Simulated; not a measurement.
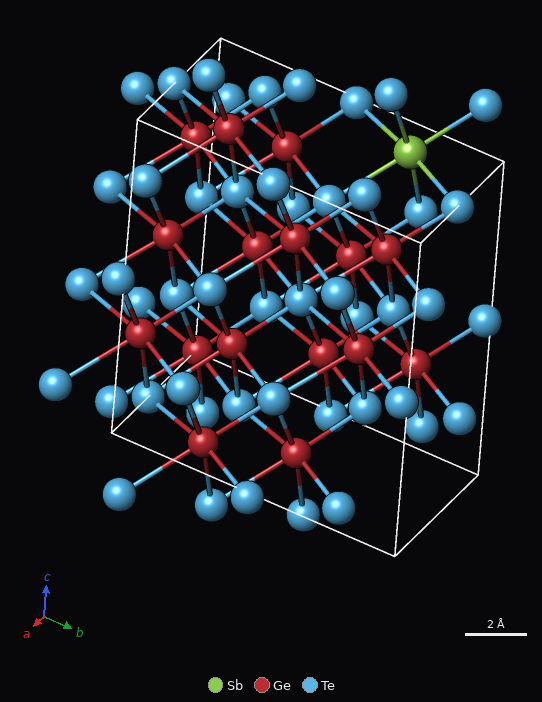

The structure as given in the input (ball-and-stick view of the cell of the calculation, seen slightly off an axis; bonded neighbours outside the cell are drawn too).

## Geometry relaxation, with input and output: Ge15SbTe16 (part 1 of 4)

Ge15SbTe16 (R3m, 32 atoms in the cell), computed with DFT PBE+D3(BJ), scalar-relativistic, plane waves, PAW, no spin polarisation.

The structure was built on a prototype by a generator; it need not be a known phase.

Input file:
```yaml
crystal:
  lattice:
    - [8.4368470355, -4.8710159054, -3.7024177909]
    - [-8.4368470355, -4.8710159054, -3.7024177909]
    - [0.0, 9.7420318158, -3.7024177843]
  atoms:
    - { symbol: Sb, position: [0.2406372436, 0.7406372436, -0.0093627564] }
    - { symbol: Ge, position: [0.0063597667, 0.7578970475, 0.2598665045] }
    - { symbol: Ge, position: [0.7493822268, 0.7535131646, 0.4993822268] }
    - { symbol: Ge, position: [0.5098665045, 0.5063597667, 0.0078970475] }
    - { symbol: Ge, position: [0.5098665045, 0.7578970475, 0.7563597667] }
    - { symbol: Ge, position: [0.2578970475, 0.5063597667, 0.2598665045] }
    - { symbol: Ge, position: [0.0078234197, 0.5078234197, 0.5078216989] }
    - { symbol: Ge, position: [0.7493822268, 0.2493822268, 0.0035131646] }
    - { symbol: Ge, position: [0.7578216989, 0.5078234197, 0.7578234197] }
    - { symbol: Ge, position: [0.5077409032, 0.2568628997, 0.2577409032] }
    - { symbol: Ge, position: [0.2535131646, 0.2493822268, 0.4993822268] }
    - { symbol: Ge, position: [0.0063597667, 0.0098665045, 0.0078970475] }
    - { symbol: Ge, position: [0.0078234197, 0.2578216989, 0.7578234197] }
    - { symbol: Ge, position: [0.7568628997, 0.0077409032, 0.2577409032] }
    - { symbol: Ge, position: [0.5077409032, 0.0077409032, 0.5068628997] }
    - { symbol: Ge, position: [0.2578970475, 0.0098665045, 0.7563597667] }
    - { symbol: Te, position: [0.7236594481, 0.2236594481, 0.4736594481] }
    - { symbol: Te, position: [0.4719781555, 0.2230431226, 0.7207509972] }
    - { symbol: Te, position: [0.223252173, 0.2238038867, 0.973252173] }
    - { symbol: Te, position: [0.9707509972, 0.9719781555, 0.4730431226] }
    - { symbol: Te, position: [0.9707509972, 0.2230431226, 0.2219781555] }
    - { symbol: Te, position: [0.7230431226, 0.9719781555, 0.7207509972] }
    - { symbol: Te, position: [0.4789197993, 0.9789197993, 0.9714958661] }
    - { symbol: Te, position: [0.223252173, 0.723252173, 0.4738038867] }
    - { symbol: Te, position: [0.2214958661, 0.9789197993, 0.2289197993] }
    - { symbol: Te, position: [0.9740736485, 0.7240302634, 0.7240736485] }
    - { symbol: Te, position: [0.7238038867, 0.723252173, 0.973252173] }
    - { symbol: Te, position: [0.4719781555, 0.4707509972, 0.4730431226] }
    - { symbol: Te, position: [0.4789197993, 0.7214958661, 0.2289197993] }
    - { symbol: Te, position: [0.2240302634, 0.4740736485, 0.7240736485] }
    - { symbol: Te, position: [0.9740736485, 0.4740736485, 0.9740302634] }
    - { symbol: Te, position: [0.7230431226, 0.4707509972, 0.2219781555] }
basis:
  ecutwfc: 420
kpoints:
  mp_grid: { grid: [6, 6, 6] }
hamiltonian:
  xc: pbe
  dispersion: d3bj
scf:
  occupations: { method: gaussian, width: 0.1 }
output:
  forces: true
  stress: true
  eigenvalues: true
  write_density: true
  write_potential: true
  elf: true
  volumetric_format: npy
relax:
  adjacent_minimum: "off"
  f_tol: 0.005
  max_steps: 80
  cell: { stress_tol: 0.05 }
```

Run as:
```bash
dft run input.yaml --threads 8 --pin off --max-ram 22528MiB --backend cpu --events-out ev --progress --plain --runs-dir out
```

The program's output:
```
Engine: dft, x86_64-unknown-linux-gnu
Pseudopotentials: kind: paw
Pseudopotential: Sb, paw, valence charge 15, recommended cutoff 420 eV (normal), Sb.paw
Pseudopotential: Ge, paw, valence charge 14, recommended cutoff 420 eV (normal), Ge.paw
Pseudopotential: Te, paw, valence charge 16, recommended cutoff 420 eV (normal), Te.paw
Functional definition: PBE
  parameter kappa = 0.804
  parameter beta = 0.06672455060314922
  exchange = pbe_x(kappa = kappa, mu = beta*pi^2/3)
  correlation = pbe_c(beta = beta)
Crystal: 32 atoms, lattice volume = 912.928 Å³
Basis set: ecut = 420 eV, 17893 PW (Γ), exchange–correlation on 144×144×144 points (8 copies of the dense FFT grid, shifted against one another)
Bands: 289, of which v1, the nominal top of the filled ones, is band 241 counted from 1 (240 counted from 0)
Symmetry: 6 space group operations
Space group: R3m (ITA 160), of the structure as read, at distance tolerance 9.7e-5 Å
k-points: 32 of 216 (time reversal used)
Non-local potential: Sb, projectors of the file, l = 0: 2, l = 1: 2, l = 2: 2, l = 3: 2
Non-local potential: Ge, projectors of the file, l = 0: 2, l = 1: 2, l = 2: 3, l = 3: 1
Non-local potential: Te, projectors of the file, l = 0: 2, l = 1: 2, l = 2: 2, l = 3: 2
PAW form: soft (Blöchl's): semilocal exchange-correlation on the pseudo side does not see the compensation charge
PAW one-centre angular grid: Sb, 590 points (default); XC on 64 Gauss nodes
PAW one-centre angular grid: Ge, 590 points (default); XC on 64 Gauss nodes
PAW one-centre angular grid: Te, 590 points (default); XC on 64 Gauss nodes
Initial density: superposition of atomic densities (neutral atoms: chi_scale 0, normalization atom), corrected by the library's trained network
Initial wavefunctions: pseudopotential atomic-orbital guess
Functional: x = pbe(κ = 0.804, μ = 0.2195149727645171), c = pbe(β = 0.06672455060314922)
SCF iter   1: F=—  HF=-182603.439213 eV  |F-HF|=—  |Δ(HF+E_count)|=         —  Δρ=1.66e-3  dr2=4.86e-2  ethr=1.77e-3  ⟨swp⟩=6.1  Hψ=34086  notcnv=0  defer=62
preconditioner: auto → Kerker (q_TF=auto, 2.452 Å⁻¹)  [metal: Δε(μ)=0.019 eV  Ē_g=8.244 eV  σ=0.100 eV  W_gap=0.11  n_scr=218 (ndim 8)  ℏωp=15.6 eV  f_vac=0.010  D(μ)=8.53/eV (n_scr^D=42)]
SCF iter   2: F=—  HF=-182603.415627 eV  |F-HF|=—  |Δ(HF+E_count)|=   2.36e-2  Δρ=9.51e-4  dr2=1.93e-2  ethr=1.01e-5  ⟨swp⟩=2.0  Hψ=15799  notcnv=0  defer=122
SCF iter   3: F=—  HF=-182603.413361 eV  |F-HF|=—  |Δ(HF+E_count)|=   2.27e-3  Δρ=2.35e-4  dr2=1.51e-3  ethr=4.01e-6  ⟨swp⟩=2.0  Hψ=10859  notcnv=0  defer=122
SCF iter   4: F=—  HF=-182603.413103 eV  |F-HF|=—  |Δ(HF+E_count)|=   2.58e-4  Δρ=1.35e-4  dr2=4.24e-4  ethr=3.15e-7  ⟨swp⟩=2.8  Hψ=13372  notcnv=0  defer=122
SCF iter   5: F=—  HF=-182603.413064 eV  |F-HF|=—  |Δ(HF+E_count)|=   3.89e-5  Δρ=5.41e-5  dr2=5.18e-5  ethr=8.82e-8  ⟨swp⟩=2.0  Hψ=13204  notcnv=0  defer=122
SCF iter   6: F=—  HF=-182603.412960 eV  |F-HF|=—  |Δ(HF+E_count)|=   1.04e-4  Δρ=2.28e-5  dr2=1.23e-5  ethr=1.08e-8  ⟨swp⟩=2.0  Hψ=15276  notcnv=0  defer=122
SCF iter   7: F=—  HF=-182603.412960 eV  |F-HF|=—  |Δ(HF+E_count)|=   2.63e-7  Δρ=1.21e-5  dr2=2.73e-6  ethr=2.57e-9  ⟨swp⟩=2.0  Hψ=13029  notcnv=0  defer=122
SCF iter   8: F=—  HF=-182603.412959 eV  |F-HF|=—  |Δ(HF+E_count)|=   8.20e-7  Δρ=6.03e-6  dr2=6.91e-7  ethr=5.68e-10  ⟨swp⟩=2.0  Hψ=13317  notcnv=0  defer=126
SCF iter   9: F=—  HF=-182603.412959 eV  |F-HF|=—  |Δ(HF+E_count)|=   4.31e-8  Δρ=2.13e-6  dr2=1.06e-7  ethr=1.44e-10  ⟨swp⟩=2.0  Hψ=13222  notcnv=0  defer=126
SCF iter  10: F=-182603.412959 eV  HF=-182603.412959 eV  |F-HF|=6.37e-9  |Δ(HF+E_count)|=   2.39e-8  Δρ=8.19e-7  dr2=1.35e-8  ethr=2.08e-11  ⟨swp⟩=15.0  Hψ=68624  notcnv=0
WARN: dispersion: an atom stands within reach of a switch of its C6 between two reference coordination numbers of its element: through that C6 alone, e_disp changes by 0.025 eV or more while the distances to its neighbours run over a stretch of 0.05 Å that contains this geometry (sites counted from 0 in the run's list of atoms or, in a supercell that it derives, in that cell's: here a list of 32) — site 1 (Ge): coordination number 3.295 (about 3.01 to 3.58 with every neighbour 0.05 Å farther or nearer), switch near 3.408 between the references 2.919 (weight 0.71) and 3.897 (weight 0.29), e_disp changing by some 0.04 eV; site 2 (Ge): coordination number 3.395 (about 3.08 to 3.71 with every neighbour 0.05 Å farther or nearer), switch near 3.408 between the references 2.919 (weight 0.52) and 3.897 (weight 0.48), e_disp changing by some 0.04 eV; site 3 (Ge): coordination number 3.295 (about 3.01 to 3.58 with every neighbour 0.05 Å farther or nearer), switch near 3.408 between the references 2.919 (weight 0.71) and 3.897 (weight 0.29), e_disp changing by some 0.04 eV; site 4 (Ge): coordination number 3.295 (about 3.01 to 3.58 with every neighbour 0.05 Å farther or nearer), switch near 3.408 between the references 2.919 (weight 0.71) and 3.897 (weight 0.29), e_disp changing by some 0.04 eV; and 11 more; some 0.60 eV in sum. This is how the published method behaves, and the energy and the forces stay consistent. Where you compare this geometry's total energy with another's, compare their components.e_disp too, and, where the geometries are yours to choose, keep both on one side of the switch, which a site's coordination number tells: a relaxation that ends in reach of it can search the other side under relax.adjacent_minimum: search, except where no move that the cell, the constraints and the symmetry allow carries the atom there
SCF 1 converged in 10 iterations: F = -182603.412959 eV  dr2 = 1.35e-8
  greatest PAW one-centre occupation: 0.998 electrons in one spin orbital (limit 2), on the Ge atom at site 11 (counted from 0), in its partial waves of l = 2
relax step   1: F+E_penalty+E_count = -182603.41295931 eV  Δ(F+E_penalty+E_count) = +0.000e0 eV  max|allowed force component| = 8.539e-2 eV/Å  Δτ_max = 0.0000 Å  P = +0.006 GPa  Ω = 912.928 Å³  (10 SCF iters, dr2 threshold 1.00e-7 eV, accepted)
Crystal: 32 atoms, lattice volume = 913.201 Å³
Basis set: ecut = 420 eV, 17899 PW (Γ), exchange–correlation on 144×144×144 points (8 copies of the dense FFT grid, shifted against one another)
Initial density: handed on by an earlier stage of this run
Initial wavefunctions: those handed on with the density
iter 1 solved again at ethr=5.93e-7 eV; its pass at ethr=3.10e-3 eV (dr2=2.85e-3 eV) is discarded
SCF iter   1: F=—  HF=-182603.421184 eV  |F-HF|=—  |Δ(HF+E_count)|=         —  Δρ=5.41e-4  dr2=2.94e-3  ethr=5.93e-7  ⟨swp⟩=3.1  Hψ=42196  notcnv=0
preconditioner: auto → Kerker (q_TF=auto, 2.452 Å⁻¹)  [metal: Δε(μ)=0.029 eV  Ē_g=8.248 eV  σ=0.100 eV  W_gap=0.16  n_scr=218 (ndim 8)  ℏωp=15.6 eV  f_vac=0.009  D(μ)=8.65/eV (n_scr^D=42)]
SCF iter   2: F=—  HF=-182603.421021 eV  |F-HF|=—  |Δ(HF+E_count)|=   1.63e-4  Δρ=3.34e-4  dr2=1.22e-3  ethr=5.93e-7  ⟨swp⟩=1.0  Hψ=9249  notcnv=0
SCF iter   3: F=—  HF=-182603.420958 eV  |F-HF|=—  |Δ(HF+E_count)|=   6.22e-5  Δρ=6.91e-5  dr2=8.70e-5  ethr=2.53e-7  ⟨swp⟩=2.0  Hψ=14207  notcnv=0
SCF iter   4: F=—  HF=-182603.420849 eV  |F-HF|=—  |Δ(HF+E_count)|=   1.10e-4  Δρ=3.38e-5  dr2=3.20e-5  ethr=1.81e-8  ⟨swp⟩=2.1  Hψ=14229  notcnv=0
SCF iter   5: F=—  HF=-182603.420848 eV  |F-HF|=—  |Δ(HF+E_count)|=   3.52e-7  Δρ=1.31e-5  dr2=5.65e-6  ethr=6.66e-9  ⟨swp⟩=2.0  Hψ=11320  notcnv=0
SCF iter   6: F=—  HF=-182603.420848 eV  |F-HF|=—  |Δ(HF+E_count)|=   2.00e-7  Δρ=5.10e-6  dr2=9.15e-7  ethr=1.17e-9  ⟨swp⟩=2.0  Hψ=16687  notcnv=0
SCF iter   7: F=-182603.420848 eV  HF=-182603.420848 eV  |F-HF|=4.99e-8  |Δ(HF+E_count)|=   3.80e-8  Δρ=2.06e-6  dr2=1.19e-7  ethr=9.47e-11  ⟨swp⟩=12.8  Hψ=65602  notcnv=0
WARN: dispersion: an atom stands within reach of a switch of its C6 between two reference coordination numbers of its element: through that C6 alone, e_disp changes by 0.025 eV or more while the distances to its neighbours run over a stretch of 0.05 Å that contains this geometry (sites counted from 0 in the run's list of atoms or, in a supercell that it derives, in that cell's: here a list of 32) — site 1 (Ge): coordination number 3.307 (about 3.02 to 3.60 with every neighbour 0.05 Å farther or nearer), switch near 3.408 between the references 2.919 (weight 0.69) and 3.897 (weight 0.31), e_disp changing by some 0.04 eV; site 2 (Ge): coordination number 3.355 (about 3.04 to 3.67 with every neighbour 0.05 Å farther or nearer), switch near 3.408 between the references 2.919 (weight 0.60) and 3.897 (weight 0.40), e_disp changing by some 0.04 eV; site 3 (Ge): coordination number 3.307 (about 3.02 to 3.60 with every neighbour 0.05 Å farther or nearer), switch near 3.408 between the references 2.919 (weight 0.69) and 3.897 (weight 0.31), e_disp changing by some 0.04 eV; site 4 (Ge): coordination number 3.307 (about 3.02 to 3.60 with every neighbour 0.05 Å farther or nearer), switch near 3.408 between the references 2.919 (weight 0.69) and 3.897 (weight 0.31), e_disp changing by some 0.04 eV; and 11 more; some 0.59 eV in sum. This is how the published method behaves, and the energy and the forces stay consistent. Where you compare this geometry's total energy with another's, compare their components.e_disp too, and, where the geometries are yours to choose, keep both on one side of the switch, which a site's coordination number tells: a relaxation that ends in reach of it can search the other side under relax.adjacent_minimum: search, except where no move that the cell, the constraints and the symmetry allow carries the atom there
SCF 2 converged in 7 iterations: F = -182603.420848 eV  dr2 = 1.19e-7
[... from here on the iterations of each SCF are left out, up to the last one ...]
relax step   2: F+E_penalty+E_count = -182603.42084812 eV  Δ(F+E_penalty+E_count) = -7.889e-3 eV  max|allowed force component| = 4.605e-2 eV/Å  Δτ_max = 0.0397 Å  P = +0.002 GPa  Ω = 913.201 Å³  energy of the carried Pulay correction = -4.320e-5 eV  (7 SCF iters, dr2 threshold 4.56e-7 eV, accepted)
Crystal: 32 atoms, lattice volume = 912.640 Å³
Basis set: ecut = 420 eV, 17911 PW (Γ), exchange–correlation on 144×144×144 points (8 copies of the dense FFT grid, shifted against one another)
preconditioner: auto → Kerker (q_TF=auto, 2.452 Å⁻¹)  [metal: Δε(μ)=0.016 eV  Ē_g=8.249 eV  σ=0.100 eV  W_gap=0.09  n_scr=218 (ndim 8)  ℏωp=15.6 eV  f_vac=0.009  D(μ)=8.71/eV (n_scr^D=42)]
WARN: dispersion: an atom stands within reach of a switch of its C6 between two reference coordination numbers of its element: through that C6 alone, e_disp changes by 0.025 eV or more while the distances to its neighbours run over a stretch of 0.05 Å that contains this geometry (sites counted from 0 in the run's list of atoms or, in a supercell that it derives, in that cell's: here a list of 32) — site 1 (Ge): coordination number 3.310 (about 3.02 to 3.60 with every neighbour 0.05 Å farther or nearer), switch near 3.408 between the references 2.919 (weight 0.68) and 3.897 (weight 0.32), e_disp changing by some 0.04 eV; site 2 (Ge): coordination number 3.375 (about 3.06 to 3.69 with every neighbour 0.05 Å farther or nearer), switch near 3.408 between the references 2.919 (weight 0.56) and 3.897 (weight 0.44), e_disp changing by some 0.04 eV; site 3 (Ge): coordination number 3.310 (about 3.02 to 3.60 with every neighbour 0.05 Å farther or nearer), switch near 3.408 between the references 2.919 (weight 0.68) and 3.897 (weight 0.32), e_disp changing by some 0.04 eV; site 4 (Ge): coordination number 3.310 (about 3.02 to 3.60 with every neighbour 0.05 Å farther or nearer), switch near 3.408 between the references 2.919 (weight 0.68) and 3.897 (weight 0.32), e_disp changing by some 0.04 eV; and 11 more; some 0.59 eV in sum. This is how the published method behaves, and the energy and the forces stay consistent. Where you compare this geometry's total energy with another's, compare their components.e_disp too, and, where the geometries are yours to choose, keep both on one side of the switch, which a site's coordination number tells: a relaxation that ends in reach of it can search the other side under relax.adjacent_minimum: search, except where no move that the cell, the constraints and the symmetry allow carries the atom there
SCF 3 converged in 7 iterations: F = -182603.422494 eV  dr2 = 3.06e-8
relax step   3: F+E_penalty+E_count = -182603.42249430 eV  Δ(F+E_penalty+E_count) = -1.646e-3 eV  max|allowed force component| = 1.480e-2 eV/Å  Δτ_max = 0.0087 Å  P = +0.037 GPa  Ω = 912.640 Å³  energy of the carried Pulay correction = +4.554e-5 eV  (7 SCF iters, dr2 threshold 1.33e-7 eV, accepted)
Crystal: 32 atoms, lattice volume = 913.339 Å³
preconditioner: auto → Kerker (q_TF=auto, 2.452 Å⁻¹)  [metal: Δε(μ)=0.016 eV  Ē_g=8.246 eV  σ=0.100 eV  W_gap=0.09  n_scr=218 (ndim 8)  ℏωp=15.6 eV  f_vac=0.009  D(μ)=8.74/eV (n_scr^D=42)]
WARN: dispersion: an atom stands within reach of a switch of its C6 between two reference coordination numbers of its element: through that C6 alone, e_disp changes by 0.025 eV or more while the distances to its neighbours run over a stretch of 0.05 Å that contains this geometry (sites counted from 0 in the run's list of atoms or, in a supercell that it derives, in that cell's: here a list of 32) — site 1 (Ge): coordination number 3.306 (about 3.01 to 3.60 with every neighbour 0.05 Å farther or nearer), switch near 3.408 between the references 2.919 (weight 0.69) and 3.897 (weight 0.31), e_disp changing by some 0.04 eV; site 2 (Ge): coordination number 3.371 (about 3.06 to 3.68 with every neighbour 0.05 Å farther or nearer), switch near 3.408 between the references 2.919 (weight 0.57) and 3.897 (weight 0.43), e_disp changing by some 0.04 eV; site 3 (Ge): coordination number 3.306 (about 3.01 to 3.60 with every neighbour 0.05 Å farther or nearer), switch near 3.408 between the references 2.919 (weight 0.69) and 3.897 (weight 0.31), e_disp changing by some 0.04 eV; site 4 (Ge): coordination number 3.306 (about 3.01 to 3.60 with every neighbour 0.05 Å farther or nearer), switch near 3.408 between the references 2.919 (weight 0.69) and 3.897 (weight 0.31), e_disp changing by some 0.04 eV; and 11 more; some 0.60 eV in sum. This is how the published method behaves, and the energy and the forces stay consistent. Where you compare this geometry's total energy with another's, compare their components.e_disp too, and, where the geometries are yours to choose, keep both on one side of the switch, which a site's coordination number tells: a relaxation that ends in reach of it can search the other side under relax.adjacent_minimum: search, except where no move that the cell, the constraints and the symmetry allow carries the atom there
SCF 4 converged in 6 iterations: F = -182603.422506 eV  dr2 = 5.06e-9
relax step   4: F+E_penalty+E_count = -182603.42250626 eV  Δ(F+E_penalty+E_count) = -1.196e-5 eV  max|allowed force component| = 6.146e-3 eV/Å  Δτ_max = 0.0030 Å  P = -0.026 GPa  Ω = 913.339 Å³  energy of the carried Pulay correction = -6.501e-5 eV  (6 SCF iters, dr2 threshold 1.37e-8 eV, accepted)
```

Timing: the PBE+D3(BJ) cell relaxation behind this (32 atoms in its input) took 6.8 min of wall time on 8 threads of AMD EPYC 9R45 (Zen 5), with a peak memory of 12 GiB. The host was shared, and the program was a development build.
